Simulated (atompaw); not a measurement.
**Pseudopotential generation, with input and output: Tb**

- system: terbium (Tb, Z = 65), core [Kr] 4d10, reference valence 4f9 5s2 5p6 5d0 6s1 6p0 (an ion of charge +1), valence charge 19.
- method: PAW (atompaw) potential, LDA (PW92), scalar-relativistic, made with atompaw 4.2.0.5

## The input
```
Tb 65
LDA-PW scalarrelativistic loggrid 2001 logderivrange -6 5 276
6 6 5 4 0 0
6 0 1
6 1 0
5 2 0
4 3 9
0 0 0
c
c
c
c
v
v
c
c
c
v
v
c
c
v
v
3
2.55 1.95 2.10 2.16
n
n
y
1.85
n
y
2.1
n
custom rrkj gramschmidtortho sinc
bessel
2.10
2.55
2.55
2.55
2.55
2.40
0.95
0.95
```

The lines that ask for output files, and the closing END, are left off the end of the input.

Run as:
```bash
atompaw < Tb.input > Tb.log
```

## Output
```
 Completed calculations for Tb (AE)

 Exchange-correlation type: LDA, Perdew-Wang correlation

 Radial integration grid is logarithmic
 r0 =   1.0423744E-04 h =   6.7754336E-03   n =      2001 rmax =   8.0000000E+01

 Scalar relativistic calculation

 AEatom converged in  41 iterations
   nz     =  65.00
   delta  =       7.679633502136E-15

 All Electron Orbital energies:
  n  l      occupancy      energy
  1  0      2.0000000E+00 -3.8087227E+03
  2  0      2.0000000E+00 -6.3183835E+02
  3  0      2.0000000E+00 -1.4046293E+02
  4  0      2.0000000E+00 -2.8156067E+01
  5  0      2.0000000E+00 -3.9782132E+00
  6  0      1.0000000E+00 -6.6182510E-01
  2  1      6.0000000E+00 -5.6172723E+02
  3  1      6.0000000E+00 -1.1884278E+02
  4  1      6.0000000E+00 -2.1034519E+01
  5  1      6.0000000E+00 -2.3097235E+00
  6  1      0.0000000E+00 -4.0709695E-01
  3  2      1.0000000E+01 -9.0616499E+01
  4  2      1.0000000E+01 -1.1260128E+01
  5  2      0.0000000E+00 -5.3031547E-01
  4  3      9.0000000E+00 -7.1089297E-01

 Total energy
   Total                    :   -23401.96447678744516

 ---
 Completed calculations for Tb (SC)

 Exchange-correlation type: LDA, Perdew-Wang correlation

 Radial integration grid is logarithmic
 r0 =   1.0423744E-04 h =   6.7754336E-03   n =      2001 rmax =   8.0000000E+01

 Scalar relativistic calculation

 SCatom converged in   3 iterations
   nz     =  65.00
   delta  =       9.373982660924E-17

 Valence Electron Orbital energies:
  n  l      occupancy      energy
   5  0      2.0000000E+00 -3.9782132E+00
   6  0      1.0000000E+00 -6.6182510E-01
   5  1      6.0000000E+00 -2.3097235E+00
   6  1      0.0000000E+00 -4.0709695E-01
   5  2      0.0000000E+00 -5.3031548E-01
   4  3      9.0000000E+00 -7.1089297E-01

 Total energy
   Total                    :   -23401.96447676450043
   Valence                  :     -712.59734784447244

 PAW parameters:
       lmax =            3
         rc =    2.5601528733195131
        irc =         1493
   rc_shape =    1.9523562093398583
    rc_vloc =    2.1034325529838376
    rc_core =    2.1612216026583058
   Vloc: truncated form - Vps(r)=A.sin(qr)/r for r<rc
   Projector type: RRKJ pseudization + Gram-Schmidt ortho.
   Sinc^2 compensation charge shape zeroed at   1.9524E+00

 Number of basis functions     8
 No.   n  nodes  l      Energy         Cp coeff         Occ
  1    5    4    0   -0.3978213E+01  0.1000000E+01  0.2000000E+01
  2    6    5    0   -0.6618251E+00 -0.1263498E+01  0.1000000E+01
  3    5    3    1   -0.2309724E+01  0.1000000E+01  0.6000000E+01
  4    6    4    1   -0.4070970E+00  0.8237046E+00  0.0000000E+00
  5    5    2    2   -0.5303155E+00  0.1000000E+01  0.0000000E+00
  6  999    3    2    0.1850000E+01  0.5022300E+00  0.0000000E+00
  7    4    0    3   -0.7108930E+00  0.1000000E+01  0.9000000E+01
  8  999    1    3    0.2100000E+01  0.1857529E+00  0.0000000E+00

 Eigenvalues of overlap operator (in the basis of projectors):
    1        1.09021208E-01
    2        2.91812438E-01
    3        5.01197823E-01
    4        9.89017637E-01
    5        3.41636721E+00
    6        8.31319084E+00
    7        9.48677245E+00
    8        1.10671837E+01

 Orbital leakage outside PAW augmentation regions
   orb  is_core?  %out_of_sphere
   1 0    T           0.00
   2 0    T           0.00
   3 0    T           0.00
   4 0    T           0.00
   5 0    F           1.30
   6 0    F          84.53
   2 1    T          -0.00
   3 1    T           0.00
   4 1    T           0.00
   5 1    F           5.71
   6 1    F          94.28
   3 2    T           0.00
   4 2    T           0.00
   5 2    F          49.74
   4 3    F           1.82

 Summary of PAW energies
   Total valence energy     :   -712.59667378156848
   Smooth energy            :    195.51759542360085
   One center               :   -908.11426920516931
   Smooth kinetic           :    159.19783814218934
   Vloc energy              :     43.28160495509631
   Smooth exch-corr         :    -21.34885222354629
   One-center xc            :   -474.61263920937620
```

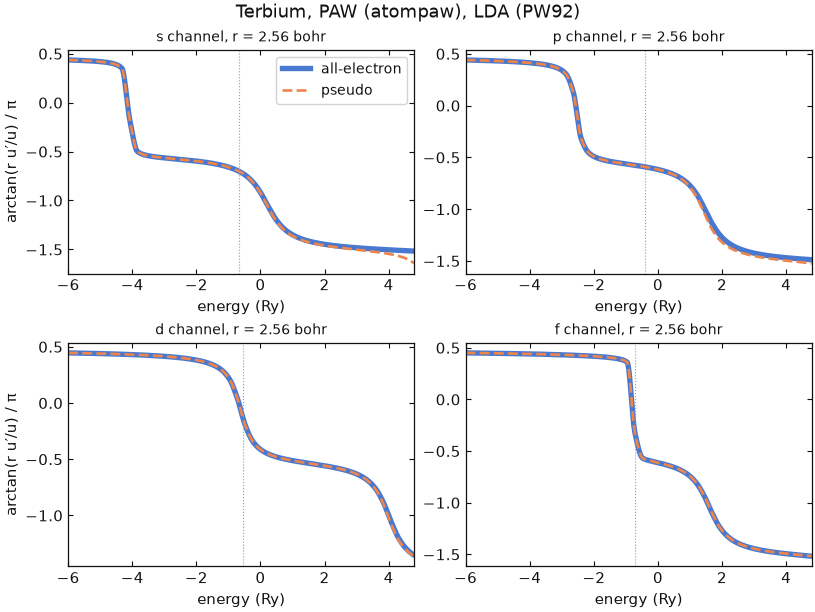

*Unwrapped phase arctan(r u′/u) in units of π against energy, all-electron (solid) and pseudo (dashed); the pseudo phase is matched to the all-electron one at the reference energy. Here u = r R(r). The dotted line marks the reference energy of the channel.*

- Poles, where the radial function vanishes at the test radius: s: all-electron at -3.8 and 3.8 Ry, pseudo at -3.8 and 2.9 Ry; p: all-electron at -1.9 Ry, pseudo at -1.9 and 4.1 Ry; d: all-electron at 0.8 Ry, pseudo at 0.8 Ry; f: all-electron at -0.6 and 4.2 Ry, pseudo at -0.6 and 4.2 Ry.
- Ghost states: the plot shows none: the two phases stay within 0.40 rad of each other in all channels drawn. The separate test gives: no ghost state below the valence levels in the s, p, d, f channels.
- First channel to depart above its reference energy: the p channel: its phase error passes 0.05 rad 1.4 Ry above its reference energy, against 3.3 Ry for s.
- Range over which the phases agree within 0.05 rad: s: up to about 2.6 Ry; p: up to about 1.0 Ry; d: up to about 3.9 Ry; f: over the whole range drawn.

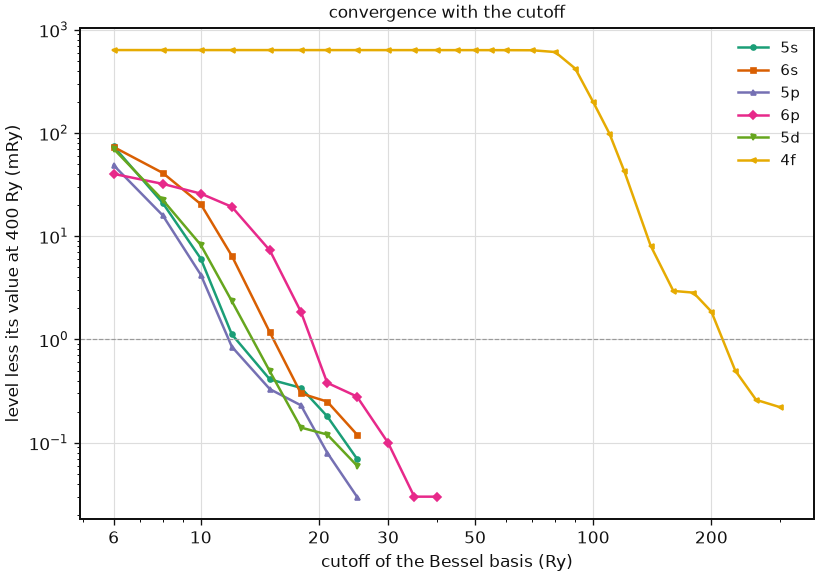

*The pseudo-atom Hamiltonian at the reference potential is diagonalised in spherical Bessel functions (20 bohr box) up to the cutoff. Curves: distance of each valence level from its value at 400 Ry.*

- Cutoffs for 10 and 1 mRy in the occupation-weighted sum of levels: 230 Ry and over 300 Ry, on the ladder of cutoffs that was run.
- Hardest occupied shell: 4f: its level needs 230 Ry to come within 1 mRy, against 18 Ry for 6s.
- Cutoffs from which each level stays within 1 mRy: 5s: 15 Ry; 6s: 18 Ry; 5p: 12 Ry; 6p: 21 Ry; 5d: 15 Ry; 4f: 230 Ry.

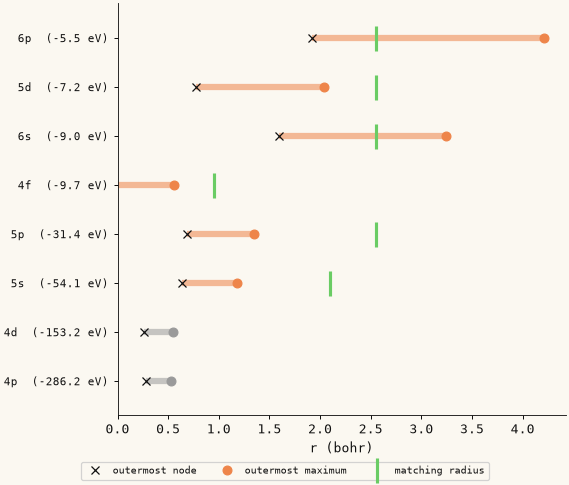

*Outer shells of the all-electron reference atom: each bar runs from the outermost node (or the nucleus) to the outermost maximum of u(r); the tick is the radius chosen for the pseudo-wave. Shells without a tick have no pseudo-wave of their own. Levels, nodes and maxima are from ld1.x, scalar-relativistic.*

- Radii against the shells: 5s: 2.10 bohr, outside the maximum; 5p: 2.55 bohr, outside the maximum; 4f: 0.95 bohr, outside the maximum; 6s: 2.55 bohr, between node and maximum; 5d: 2.55 bohr, outside the maximum; 6p: 2.55 bohr, between node and maximum.

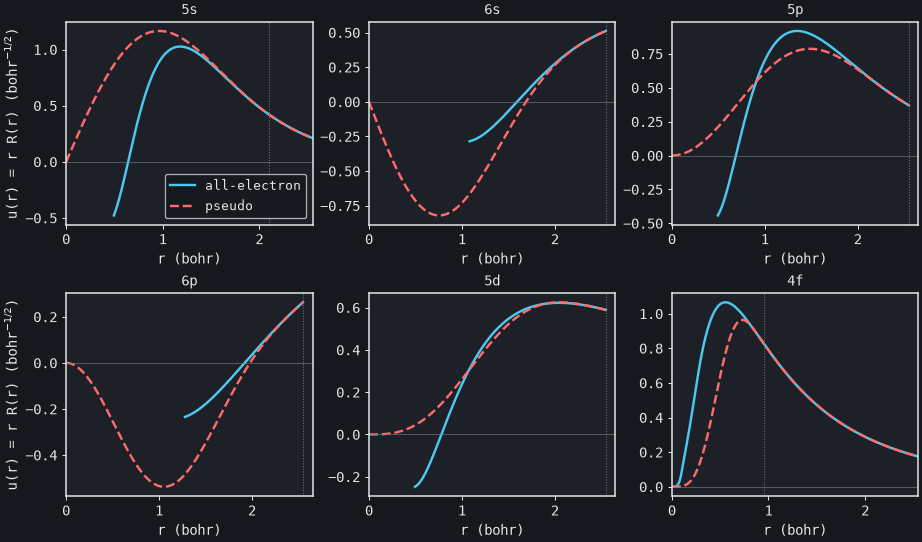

*All-electron valence functions (solid) with their pseudo partners (dashed). Dotted lines mark the matching radii. The innermost oscillations of some all-electron curves aren't drawn.*

Pseudo-waves: 5s has no node; 6s has a node at about 1.7 bohr; 5p has no node; 6p has a node at about 2.0 bohr; 5d has no node; 4f has no node. A node in 6s and 6p is allowed, since a lower shell of the same l is also in the valence.

## Results in brief

- outcome: generated
- cutoffs needed: 230 Ry and over 300 Ry (the cutoffs, on a coarse ladder, from which the occupation-weighted sum of valence levels, in a spherical-Bessel basis at the reference potential, stays within 10 and 1 mRy of its value at 400 Ry); ghost states and empty shells don't enter this sum
- ghost test: no ghost state below the valence levels in the s, p, d, f channels (spherical-Bessel basis up to 400 Ry, 20 bohr box)
- lowest eigenvalue of the overlap operator S in a Bessel basis (separate test): 0.11 (p channel)
- overlap eigenvalues printed by atompaw (projector basis): 0.109, 0.292, 0.501, 0.989, 3.42, 8.31, 9.49, 11.1
- share of each valence orbital outside the PAW sphere: 5s 1 %, 6s 85 %, 5p 6 %, 6p 94 %, 5d 50 %, 4f 2 %
- range over which the phases arctan(r u′/u) at the test radius agree within 0.05 rad (a looser test near the poles than one of phase shifts): s: up to about 2.6 Ry; p: up to about 1.0 Ry; d: up to about 3.9 Ry; f: over the whole range computed
- valence energy, all-electron and PAW: −712.5973 and −712.5967 Ry
- hardware: 1 CPU thread, shared host
- wall time: 14 s
